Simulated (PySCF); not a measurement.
**NMR shielding calculation of C4H12OSi**

System: C4H12OSi, SMILES CO[Si](C)(C)C.
Method: GIAO PBE0/pcSseg-1 NMR shielding, non-relativistic, IEF-PCM chloroform (PySCF 2.14.0).

The geometry comes from this level: PBE0-D3(BJ)/def2-SVP. Figures and captions count atoms from 1; the log counts them from 0 in places.

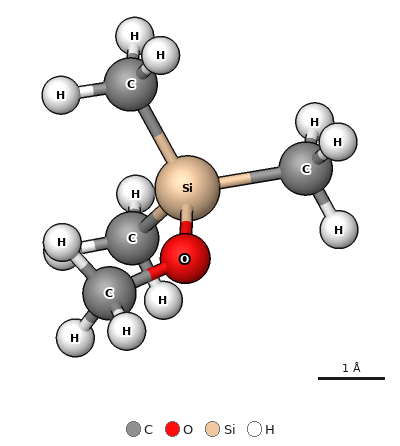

Figure 1. The structure (ball-and-stick view, seen at a tilt). Bond lengths as drawn: C–H 1.10 to 1.11 Å, C–O 1.39 Å, C–Si 1.87 to 1.88 Å and O–Si 1.68 Å.

Input file
```
{"job": {"xc": "PBE0", "basis": "pcSseg-1", "solvent": "chloroform", "kind": "nmr", "pop": true}, "charge": 0, "multiplicity": 1}
C      1.475870     1.571314     1.051793
O      0.211684     1.378122     0.497439
Si    -0.329241    -0.065927    -0.166343
C     -2.048517     0.301740    -0.793709
C      0.810161    -0.589776    -1.563697
C     -0.366580    -1.398189     1.155468
H      2.279623     1.519611     0.292849
H      1.713306     0.831123     1.840448
H      1.518398     2.571633     1.512640
H     -2.508156    -0.595285    -1.236417
H     -2.024725     1.089102    -1.562134
H     -2.695877     0.648589     0.025882
H      0.443787    -1.512872    -2.041768
H      0.868759     0.192075    -2.337587
H      1.832358    -0.788284    -1.203262
H     -1.000777    -1.092987     2.002389
H      0.639599    -1.616527     1.546112
H     -0.773220    -2.338150     0.749422
```

The first line tells a small driver script what to run in PySCF; the rest is the geometry in Å.

Machine: 1 CPU thread, shared host.

Launched with:
```bash
OMP_NUM_THREADS=1 python <driver script> task.json out
```

The program's output
```
coarse grid: 14496 points
cycle   1  E = -523.8290504629  dE =  2.716e-01  |g| = 7.641e-01  |ddm| = 3.545e+00
cycle   2  E = -523.7387650063  dE =  9.029e-02  |g| = 1.039e+00  |ddm| = 1.539e+00
cycle   3  E = -523.9464522341  dE = -2.077e-01  |g| = 1.329e-01  |ddm| = 1.028e+00
cycle   4  E = -523.9498552326  dE = -3.403e-03  |g| = 2.643e-02  |ddm| = 1.116e-01
cycle   5  E = -523.9500180456  dE = -1.628e-04  |g| = 3.330e-03  |ddm| = 2.176e-02
cycle   6  E = -523.9500200767  dE = -2.031e-06  |g| = 8.436e-04  |ddm| = 3.236e-03
final grid: 132432 points
cycle   7  E = -523.9946435397  dE = -2.253e-05  |g| = 1.053e-02  |ddm| = 2.052e-02
cycle   8  E = -523.9946264650  dE =  1.707e-05  |g| = 1.427e-02  |ddm| = 1.637e-02
cycle   9  E = -523.9946667216  dE = -4.026e-05  |g| = 1.568e-03  |ddm| = 1.014e-02
cycle  10  E = -523.9946672065  dE = -4.849e-07  |g| = 9.092e-05  |ddm| = 1.307e-03
cycle  11  E = -523.9946672079  dE = -1.322e-09  |g| = 2.762e-05  |ddm| = 9.597e-05
cycle  12  E = -523.9946672080  dE = -1.194e-10  |g| = 8.670e-06  |ddm| = 3.270e-05
```

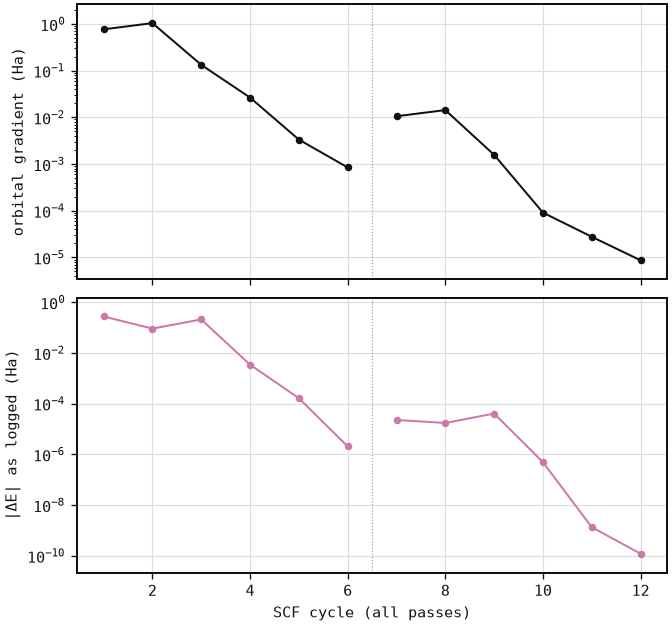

Figure 2. Convergence of the self-consistent field: orbital gradient and size of the energy change against the SCF cycle. The dotted line marks the change from a coarse to the final integration grid. The first 6 cycles use a coarse grid, the final grid takes over at cycle 7, and the field converges after 12 cycles in all.

```
converged SCF energy = -523.9946672080

GIAO shielding tensors (ppm)
atom      isotropic    diamagn.    paramagn.     s11        s22        s33       span
  0 C      133.484     242.747    -109.263    106.876    109.684    183.893     77.016
  1 O      318.294     400.089     -81.795    262.871    343.529    348.482     85.611
  2 Si     328.088     882.031    -553.943    306.735    317.695    359.835     53.100
  3 C      185.382     256.708     -71.325    177.712    185.521    192.914     15.203
  4 C      187.194     257.802     -70.608    179.899    186.092    195.590     15.690
  5 C      187.658     257.728     -70.070    179.020    186.633    197.320     18.299
  6 H       27.752      29.512      -1.759     23.197     25.903     34.157     10.960
  7 H       27.764      29.802      -2.038     23.169     26.132     33.991     10.822
  8 H       27.572      27.728      -0.157     23.087     25.010     34.618     11.532
  9 H       31.415      30.885       0.529     27.346     28.791     38.106     10.760
 10 H       31.083      31.177      -0.093     26.862     28.610     37.778     10.916
 11 H       31.073      31.194      -0.120     26.885     28.594     37.742     10.857
 12 H       31.404      31.512      -0.108     27.487     28.783     37.941     10.454
 13 H       31.222      31.699      -0.477     27.207     28.266     38.192     10.984
 14 H       30.857      32.528      -1.671     26.669     28.954     36.948     10.279
 15 H       31.285      31.695      -0.410     27.216     28.322     38.316     11.100
 16 H       30.820      32.460      -1.640     26.533     28.951     36.977     10.445
 17 H       31.448      31.521      -0.073     27.522     28.832     37.990     10.468
```

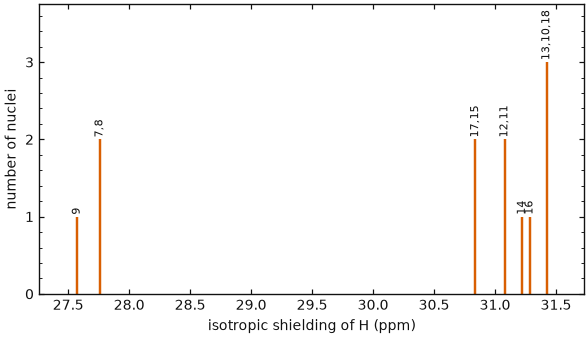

Figure 3. Isotropic shieldings of the hydrogen nuclei in this fixed geometry, labelled by atom number; shielding grows to the right, so chemical shift grows to the left. The least shielded is H9 (27.6 ppm), the most shielded H18 (31.4 ppm).

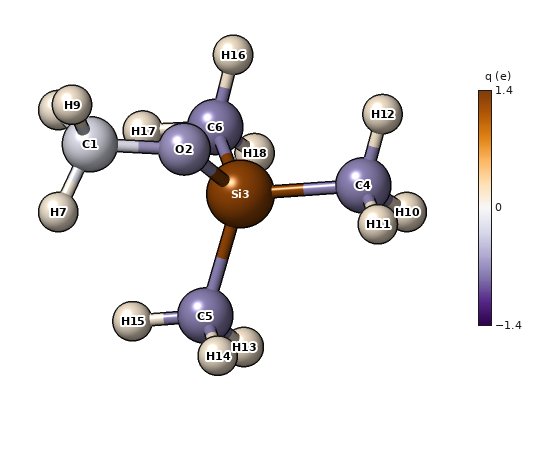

Figure 4. IAO charges, as the colour of each atom (ball-and-stick view, seen at a tilt; atoms are numbered from 1 in the order of the input). By element: C −0.75 to −0.19, O −0.65, Si +1.30 and H +0.12 to +0.16 e.

Results in brief

| quantity | value |
| --- | --- |
| outcome | converged |
| total energy | −523.994667 hartree |
| HOMO | −7.56 eV |
| LUMO | 1.24 eV |
| dipole moment | 1.45 D |
| isotropic shielding, C | 133.5 to 187.7 ppm |
| isotropic shielding, O | 318.3 ppm |
| isotropic shielding, Si | 328.1 ppm |
| isotropic shielding, H | 27.6 to 31.4 ppm |
| wall time | 21 s |
| peak memory | 1.1 GiB |

Hardware: one thread of Arm Neoverse V1. The machine was shared with other jobs.
